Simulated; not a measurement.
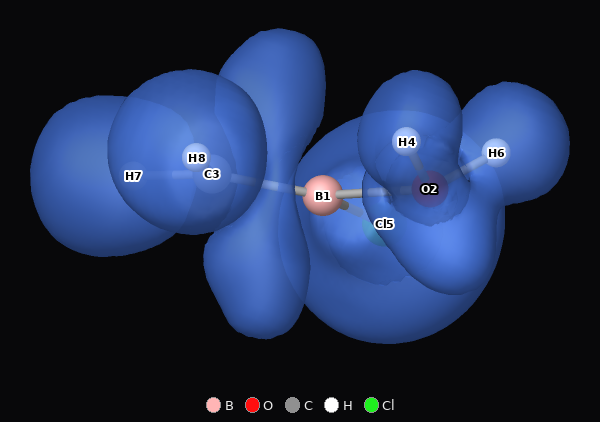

CH4BClO. Isosurface of the electron localisation function at 0.75 (blue), seen from one side. Core shells and regions of very low density are left out.

These are results of RKS PBE0/def2-SVP, not measurements.

Input file:

```
crystal:
  periodic: [false, false, false]
  atoms:
    - { symbol: B, position_ang: [0.306091, 1.102761, 0.176586] }
    - { symbol: O, position_ang: [-0.590002, -1.324034, 1.230057] }
    - { symbol: C, position_ang: [0.374902, 0.457666, -1.056126] }
    - { symbol: H, position_ang: [0.113968, -1.254669, 0.5667] }
    - { symbol: Cl, position_ang: [0.368407, 2.023638, 1.587655] }
    - { symbol: H, position_ang: [-1.375548, -1.499609, 0.701412] }
    - { symbol: H, position_ang: [1.052932, 0.864741, -1.816044] }
    - { symbol: H, position_ang: [-0.250748, -0.370494, -1.39034] }
basis:
  gaussian: { orbitals: def2-SVP }
hamiltonian:
  xc: pbe0
relax:
  f_tol: 0.03
  max_steps: 50
output:
  orbitals: {}
```

Run with:

```sh
dft run input.yaml --threads 2 --pin off --max-ram 3072MiB --backend cpu --events-out ev --progress --plain --runs-dir out
```

The fields are those of the run's last geometry, not of the input's.

### Identify the bonds, lone pairs and shells in this picture.

At this value the surface marks out one region between bonded B–C atoms (shared pairs), two regions around hydrogen nuclei, one region on Cl in which the atom's valence shell and bonds are merged and one joined region spread over several atoms (H, O), in which their bonds and any lone pairs are merged. Profiles from the grid: C–B (1.42 Å): the ELF peaks at about 0.95 between the atoms, as expected for a covalent bond. B–O (1.60 Å): the ELF peaks at about 0.90 between the atoms, as expected for a shared but strongly polarised pair.

The PBE0/def2-SVP relaxation behind this (8 atoms in its input) took 23 s of wall time on 2 threads of Intel Xeon 6975P-C (Granite Rapids), with a peak memory of 0.16 GiB. The host was shared with other jobs. The program was a development build.
